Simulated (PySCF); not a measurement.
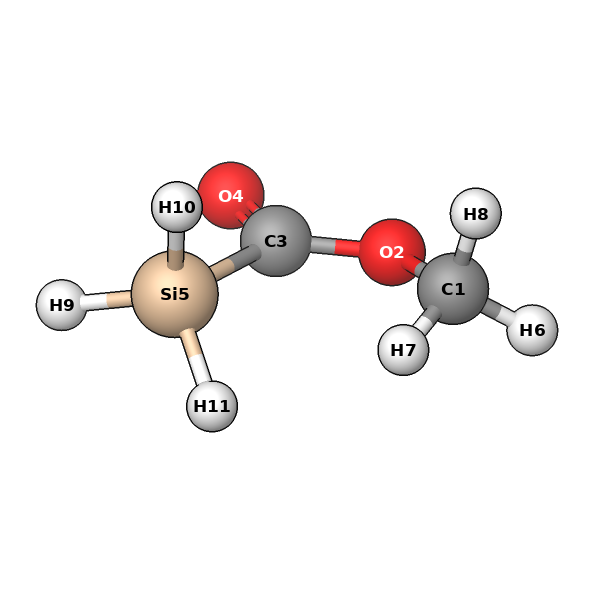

Geometry: an image of a reaction path computed with GFN2-xTB, not a minimum. Method: B3LYP/pcJ-1 indirect spin-spin coupling, non-relativistic, gas phase (PySCF 2.14.0). Isotopes: 13C, 1H, 17O, 29Si.

Give the spin–spin coupling constants of these pairs, with the number of bonds between them: C3/Si5, Si5/H11, Si5/H9, Si5/H10, O2/Si5, O4/Si5, C1/Si5.

| pair | bonds apart | J (Hz) |
| --- | --- | --- |
| C3, Si5 | 1 | −87.8 |
| Si5, H11 | 1 | −199.5 |
| Si5, H9 | 1 | −254.1 |
| Si5, H10 | 1 | −215.9 |
| O2, Si5 | 2 | 9.2 |
| O4, Si5 | 2 | 7.7 |
| C1, Si5 | 3 | −2.7 |

Run time: the B3LYP/pcJ-1 indirect spin-spin coupling run behind this (11 atoms in its input) took 16 s of wall time on one thread of Arm Neoverse V2, with a peak memory of 0.82 GiB. The host was shared with other jobs.
